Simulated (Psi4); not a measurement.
Single-point calculation, with input and output: CH4Zn (part 2 of 2)

The same run, continued: CH4Zn, SMILES [H][Zn][CH3]; CCSD/3-21G, UHF (Psi4 1.11). The geometry comes from this level: GFN2-xTB.

Geometry of the input (Å):
```
Zn -0.0140  0.0128  -1.2896
C  0.0021  0.0005  0.7175
H  -0.4358  0.8967  1.1494
H  1.0084  -0.0711  1.1220
H  -0.5521  -0.8384  1.1315
H  -0.0087  -0.0005  -2.8308
```

## Output, continued
```
	IRREP	# MOs	# FZDC	# DOCC	# SOCC	# VIRT	# FZVR
	-----	-----	------	------	------	------	------
	 A	   46	    10	    10	    0	    26	    0
	Transforming integrals...
	IWL integrals will be deleted.
	(OO|OO)...
	Presorting SO-basis two-electron integrals.
	Sorting File: SO Ints (nn|nn) nbuckets = 1
	Constructing frozen core operators
	Starting AA/AB first half-transformation.
	Sorting AA/AB half-transformed integrals.
	Starting BB first half-transformation.
	Sorting BB half-transformed integrals.
	First half integral transformation complete.
	Starting AA second half-transformation.
	Starting AB second half-transformation.
	Starting BB second half-transformation.
	Two-electron integral transformation complete.
	(OO|OV)...
	Starting AA second half-transformation.
	Starting AB second half-transformation.
	Starting BB second half-transformation.
	Two-electron integral transformation complete.
	(OO|VV)...
	Starting AA second half-transformation.
	Starting AB second half-transformation.
	Starting BB second half-transformation.
	Two-electron integral transformation complete.
	(OV|OO)...
	Starting AA/AB first half-transformation.
	Sorting AA/AB half-transformed integrals.
	Starting BB first half-transformation.
	Sorting BB half-transformed integrals.
	First half integral transformation complete.
	Starting AA second half-transformation.
	Starting AB second half-transformation.
	Starting BB second half-transformation.
	Two-electron integral transformation complete.
	(OV|OV)...
	Starting AA second half-transformation.
	Starting AB second half-transformation.
	Starting BB second half-transformation.
	Two-electron integral transformation complete.
	(OV|VV)...
	Starting AA second half-transformation.
	Starting AB second half-transformation.
	Starting BB second half-transformation.
	Two-electron integral transformation complete.
	(VV|OO)...
	Starting AA/AB first half-transformation.
	Sorting AA/AB half-transformed integrals.
	Starting BB first half-transformation.
	Sorting BB half-transformed integrals.
	First half integral transformation complete.
	Starting AA second half-transformation.
	Starting AB second half-transformation.
	Starting BB second half-transformation.
	Two-electron integral transformation complete.
	(VV|OV)...
	Starting AA second half-transformation.
	Starting AB second half-transformation.
	Starting BB second half-transformation.
	Two-electron integral transformation complete.
	(VV|VV)...
	Starting AA second half-transformation.
	Starting AB second half-transformation.
	Starting BB second half-transformation.
	Two-electron integral transformation complete.
	Frozen core energy     =  -1793.47569325165250

	Size of irrep 0 of <AB|CD> integrals:      0.106 (MW) /      0.845 (MB)
	Total:                                     0.106 (MW) /      0.845 (MB)

	Size of irrep 0 of <ab|cd> integrals:      0.106 (MW) /      0.845 (MB)
	Total:                                     0.106 (MW) /      0.845 (MB)

	Size of irrep 0 of <Ab|Cd> integrals:      0.457 (MW) /      3.656 (MB)
	Total:                                     0.457 (MW) /      3.656 (MB)

	Size of irrep 0 of <IA|BC> integrals:      0.176 (MW) /      1.406 (MB)
	Total:                                     0.176 (MW) /      1.406 (MB)

	Size of irrep 0 of <ia|bc> integrals:      0.176 (MW) /      1.406 (MB)
	Total:                                     0.176 (MW) /      1.406 (MB)

	Size of irrep 0 of <Ia|Bc> integrals:      0.176 (MW) /      1.406 (MB)
	Total:                                     0.176 (MW) /      1.406 (MB)

	Size of irrep 0 of <iA|bC> integrals:      0.176 (MW) /      1.406 (MB)
	Total:                                     0.176 (MW) /      1.406 (MB)

	Size of irrep 0 of tIjAb amplitudes:       0.068 (MW) /      0.541 (MB)
	Total:                                     0.068 (MW) /      0.541 (MB)

	Nuclear Rep. energy          =     86.86524805662906
	SCF energy                   =  -1809.09453121536626
	One-electron energy          =   -192.74164278022874
	Two-electron (AA) energy     =     20.08145031782422
	Two-electron (BB) energy     =     20.08145031782422
	Two-electron (AB) energy     =     50.09465612424322
	Two-electron energy          =     90.25755675989166
	Reference energy             =  -1809.09453121536058

	total time  =          0 seconds =       0.00 minutes
            **************************
            *                        *
            *        CCENERGY        *
            *                        *
            **************************

    Nuclear Rep. energy (wfn)     =   86.865248056629056
    SCF energy          (wfn)     = -1809.094531215366260
    Reference energy    (file100) = -1809.094531215360576

    Input parameters:
    -----------------
    Wave function   =     CCSD
    Reference wfn   =     UHF
    Brueckner       =     No
    Memory (Mbytes) =     1600.0
    Maxiter         =     50
    R_Convergence   =     1.0e-07
    E_Convergence   =     1.0e-06
    Restart         =     Yes
    DIIS            =     Yes
    AO Basis        =     NONE
    ABCD            =     NEW
    Cache Level     =     2
    Cache Type      =     LRU
    Print Level     =     1
    Num. of threads =     1
    # Amps to Print =     10
    Print MP2 Amps? =     No
    Analyze T2 Amps =     No
    Print Pair Ener =     No
    Local CC        =     No
    SCS-MP2         =     False
    SCSN-MP2        =     False
    SCS-CCSD        =     False

MP2 correlation energy -0.3028382115769486
                Solving CC Amplitude Equations
                ------------------------------
  Iter             Energy              RMS        T1Diag      D1Diag    New D1Diag    D2Diag
  ----     ---------------------    ---------   ----------  ----------  ----------   --------
     0        -0.302838211576949    0.000e+00    0.000000    0.000000    0.000000    0.000000
     1        -0.294821122686976    7.450e-02    0.011937    0.000000    0.000000    0.000000
     2        -0.305806003597752    2.640e-02    0.013799    0.000000    0.000000    0.000000
     3        -0.308405207462108    1.613e-02    0.017333    0.000000    0.000000    0.000000
     4        -0.308059653311546    4.540e-03    0.018482    0.000000    0.000000    0.000000
     5        -0.308033794391138    1.830e-03    0.018907    0.000000    0.000000    0.000000
     6        -0.308053005455424    6.029e-04    0.019039    0.000000    0.000000    0.000000
     7        -0.308043074623483    1.838e-04    0.019067    0.000000    0.000000    0.000000
     8        -0.308041306592286    5.698e-05    0.019068    0.000000    0.000000    0.000000
     9        -0.308043044670578    1.880e-05    0.019070    0.000000    0.000000    0.000000
    10        -0.308042198170234    5.837e-06    0.019071    0.000000    0.000000    0.000000
    11        -0.308042059890493    2.063e-06    0.019070    0.000000    0.000000    0.000000
    12        -0.308042055651267    7.957e-07    0.019070    0.000000    0.000000    0.000000
    13        -0.308042028174646    2.746e-07    0.019070    0.000000    0.000000    0.000000
    14        -0.308042029437221    9.797e-08    0.019070    0.000000    0.000000    0.000000

    Iterations converged.

    Largest TIA Amplitudes:
              8   2         0.0320913771
              8   6         0.0282983886
              5   2        -0.0230035267
              5   6        -0.0189815017
              9   2         0.0102352709
              9  13        -0.0095689819
              9   6         0.0071160928
              3   8         0.0070377468
              4   7        -0.0068783368
              7  12         0.0068135268

    Largest Tia Amplitudes:
              8   2         0.0320913771
              8   6         0.0282983886
              5   2        -0.0230035267
              5   6        -0.0189815017
              9   2         0.0102352709
              9  13        -0.0095689819
              9   6         0.0071160928
              3   8         0.0070377468
              4   7        -0.0068783368
              7  12         0.0068135268

    Largest TIJAB Amplitudes:
      2   1  21  20         0.0143545378
      4   1  22  21         0.0137386125
      3   2  23  20        -0.0137377788
      5   3  24  23         0.0131084572
      5   4  24  22        -0.0127702462
      4   2  22  20         0.0121692687
      3   1  23  21        -0.0121627545
      7   6  12   7         0.0112988738
      7   6  11   8         0.0112908750
      4   3  23  22        -0.0112542213

    Largest Tijab Amplitudes:
      2   1  21  20         0.0143545378
      4   1  22  21         0.0137386125
      3   2  23  20        -0.0137377788
      5   3  24  23         0.0131084572
      5   4  24  22        -0.0127702462
      4   2  22  20         0.0121692687
      3   1  23  21        -0.0121627545
      7   6  12   7         0.0112988738
      7   6  11   8         0.0112908750
      4   3  23  22        -0.0112542213

    Largest TIjAb Amplitudes:
      9   9   6   6        -0.0442512729
      8   8   6   6        -0.0346545651
      9   9   2   6        -0.0313406808
      9   9   6   2        -0.0313406808
      9   9   2   2        -0.0297231281
      7   7   8   8        -0.0286726788
      6   6   7   7        -0.0286095147
      7   7   7   7        -0.0268969187
      6   6   8   8        -0.0267517677
      8   9   6  10        -0.0254199411

    SCF energy       (wfn)                    = -1809.094531215366260
    Reference energy (file100)                = -1809.094531215360576

    Opposite-spin MP2 correlation energy      =   -0.216610441132511
    Same-spin MP2 correlation energy          =   -0.086227770444438
    Singles MP2 correlation energy            =   -0.000000000000000
    MP2 correlation energy                    =   -0.302838211576949
      * MP2 total energy                      = -1809.397369426937530

    Opposite-spin CCSD correlation energy     =   -0.233672105596951
    Same-spin CCSD correlation energy         =   -0.074369923840271
    Singles CCSD correlation energy           =    0.000000000000001
    CCSD correlation energy                   =   -0.308042029437221
      * CCSD total energy                     = -1809.402573244797850

    Psi4 run time: 0:00:02.75
```

## File result.json
```
{
 "driver": "energy",
 "model": {
  "method": "ccsd",
  "basis": "3-21G"
 },
 "success": true,
 "return_result": -1809.4025732447978,
 "properties": {
  "calcinfo_nbasis": 46,
  "calcinfo_nmo": 46,
  "calcinfo_nalpha": 20,
  "calcinfo_nbeta": 20,
  "calcinfo_natom": 6,
  "nuclear_repulsion_energy": 86.86524805662906,
  "return_energy": -1809.4025732447978,
  "scf_one_electron_energy": -2701.280228129934,
  "scf_two_electron_energy": 805.3204488579391,
  "scf_dipole_moment": [-0.011288798519196216, 0.01480916697512763, 0.10589785925832107],
  "scf_total_energy": -1809.0945312153663,
  "scf_iterations": 13,
  "mp2_same_spin_correlation_energy": -0.08622777044443784,
  "mp2_opposite_spin_correlation_energy": -0.21661044113251077,
  "mp2_singles_energy": -1.436377034688621e-26,
  "mp2_doubles_energy": -0.3028382115769486,
  "mp2_correlation_energy": -0.3028382115769486,
  "mp2_total_energy": -1809.3973694269375,
  "ccsd_same_spin_correlation_energy": -0.07436992384027066,
  "ccsd_opposite_spin_correlation_energy": -0.233672105596951,
  "ccsd_singles_energy": 9.803181802304382e-16,
  "ccsd_doubles_energy": -0.3080420294372217,
  "ccsd_correlation_energy": -0.3080420294372207,
  "ccsd_total_energy": -1809.4025732447978,
  "ccsd_iterations": 14
 }
}
```

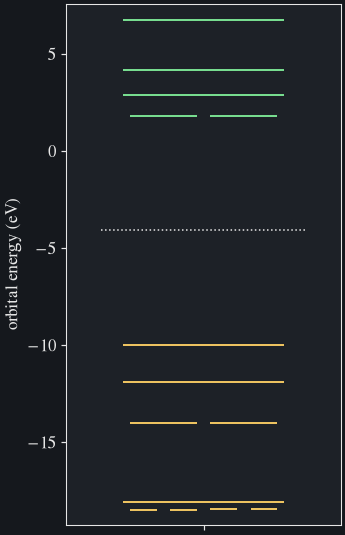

**Figure 1.** Orbital energies near the frontier (SCF reference); the dotted line parts filled from empty levels, and levels within 0.02 eV of each other stand side by side. Highest filled −9.99 eV, lowest empty 1.79 eV, 11.78 eV apart.

## Key numbers

- outcome: converged
- total energy: −1809.402573 hartree
- SCF energy: −1809.094531 hartree
- MP2 energy: −1809.397369 hartree
- CCSD energy: −1809.402573 hartree
- correlation energy: −0.308042 hartree
- basis functions: 46
- T1 diagnostic: 0.019
- HOMO of the SCF reference: −9.99 eV
- LUMO of the SCF reference: 1.79 eV
- wall time: 3.9 s
- peak memory: 0.21 GiB

## Notes

Settings noted for this run: ints_tolerance set to 1e-14.

Hardware: one thread of Intel Xeon 6975P-C (Granite Rapids). The host was shared with other jobs.
